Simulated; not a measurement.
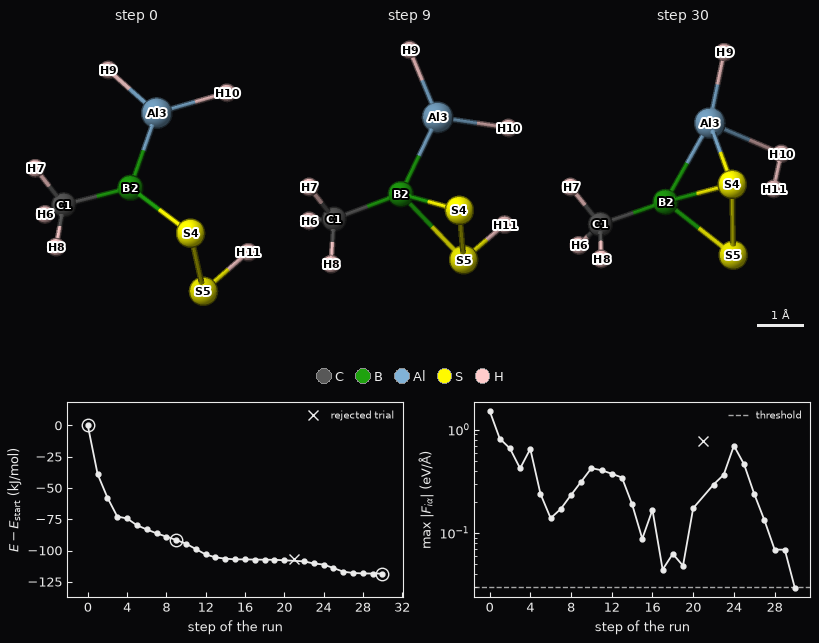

Frames of a relaxation of CH6AlBS2 (coarse preliminary run), marked on the history of the run. The picture is a ball-and-stick view, seen at a tilt.

The start comes from a force field.

Computed with RKS PBE-D4/def2-SVP. Settings: force threshold 0.03 eV/Å; at most 200 steps.

### Describe the path.

The atom that moves furthest after the best rigid fit is H9 (1.82 Å). Largest moves by element: H 1.82 Å, S 1.10 Å, B 0.58 Å, C 0.48 Å, Al 0.30 Å. Near-neighbour distances that change, for instance: H10–H11 3.571 → 0.839 Å, Al3–H11 3.701 → 2.144 Å, Al3–S5 4.092 → 3.014 Å, B2–S5 2.915 → 1.909 Å. New bonds form, among them: B2–S5 (2.92 → 1.91 Å), H10–H11 (3.57 → 0.84 Å). Bonds break, among them: S5–H11 (1.40 → 2.09 Å). Bond angles that change, for instance: Al3–B2–S4 117.7° → 71.0°, B2–S4–S5 93.3° → 53.6°, B2–Al3–H9 121.9° → 158.5°. The energy falls by 118.5 kJ/mol in 29 accepted moves (30 points after the start). The largest force component goes from 1.5 to 0.029 eV/Å. The line search rejected the trial step at point 21 of the run, counted from 0. The run took 39 s on 4 threads of Arm Neoverse V2, on a shared host. From step 0 to 9: H10 moves most (0.98 Å), energy −91.6 kJ/mol. From step 9 to 30: H9 moves most (1.01 Å), energy −26.9 kJ/mol.

```csv
step,"E − E(0), kJ/mol","largest force component, eV/Å",note
0,0.00,1.5285,
1,-38.96,0.8189,
2,-57.71,0.6583,
3,-72.81,0.4215,
4,-74.36,0.6513,
5,-79.80,0.2387,
6,-83.14,0.1387,
7,-86.25,0.1708,
8,-88.91,0.2326,
9,-91.58,0.3134,
10,-94.56,0.4236,
11,-98.82,0.4045,
12,-103.15,0.3741,
13,-105.47,0.3438,
14,-106.52,0.1897,
15,-107.07,0.0877,
16,-107.08,0.1672,
17,-107.25,0.0441,
18,-107.35,0.0626,
19,-107.43,0.0480,
21,-106.95,0.7794,rejected
22,-108.67,0.2939,
23,-110.35,0.3661,
24,-111.21,0.6993,
25,-113.98,0.4615,
26,-116.90,0.2380,
27,-117.94,0.1325,
28,-118.31,0.0690,
29,-118.41,0.0686,
30,-118.47,0.0289,
```
